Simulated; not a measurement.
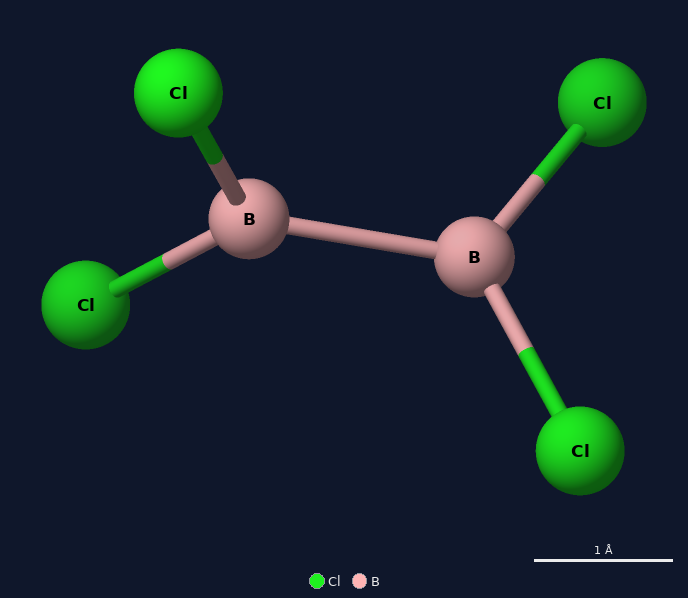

The structure as it stands in the input.

Input file:

```yaml
crystal:
  periodic: [false, false, false]
  atoms:
    - {symbol: Cl, position_ang: [-1.124421, -1.972570, -0.235855]}
    - {symbol: B, position_ang: [-0.192748, -0.677691, 0.461341]}
    - {symbol: Cl, position_ang: [0.339072, -0.789386, 2.115246]}
    - {symbol: B, position_ang: [0.192681, 0.677852, -0.461133]}
    - {symbol: Cl, position_ang: [1.665392, 0.713090, -1.388868]}
    - {symbol: Cl, position_ang: [-0.879974, 2.048706, -0.490732]}
basis:
  gaussian: {orbitals: "6-31G*"}
hamiltonian: {xc: {name: revPBE}, dispersion: d4}
md: {timestep: 1 fs, n_steps: 20, ensemble: nvt_nose_hoover, temperature: 1500, initial_velocities: maxwell_boltzmann, seed: 412}
```

It was started with:

```sh
dft run in.yaml --threads 4 --pin off --events-out ev --progress --plain --max-ram 10444MiB
```

Output (its end):

```
mean field -51435.76227799 eV, -1890.2293993043 hartree, gradient 2.2e-5 eV, S^2 0.000000; 1 other end points of the search recorded, 0 dependent functions left out
the calculation of the forces begins
reference -51435.76231218 eV, -1890.2294005608 hartree; 39, 39 occupied and 67, 67 virtual orbitals, 1182 factors
md step    20: t =    20.00 fs  T =  1340.0 K  F+E_penalty+E_count = -51436.42231547 eV  E_kin = 0.692843 eV  conserved = -51435.73416578 eV  (29 SCF iters, 3 dispersion substeps)
Total energy: -51436.42234966 eV, -1890.2536564908 hartree
Atom 0 at    -1.059194    -2.055444    -0.284985 Å, force    -0.765254    -1.173321    -0.361030 eV/Å
Atom 1 at    -0.277717    -0.705230     0.384432 Å, force     1.192962     0.727132     1.029060 eV/Å
Atom 2 at     0.237592    -0.628913     2.116231 Å, force    -0.329529    -0.179347    -0.540602 eV/Å
Atom 3 at     0.193449     0.617693    -0.519136 Å, force     0.178805     0.285563     0.037397 eV/Å
Atom 4 at     1.669822     0.674033    -1.487896 Å, force    -0.216592     0.002594     0.046574 eV/Å
Atom 5 at    -0.822475     2.036906    -0.302420 Å, force    -0.060392     0.337379    -0.211398 eV/Å
Dipole moment:    -0.062628    -0.067833    -0.086882 e Å
```

The calculation finished and met its thresholds.

Cost: the run behind this (6 atoms in its input) took 28 s of wall time on 4 threads of Arm Neoverse V1. The host was shared with other jobs. The program was a development build.
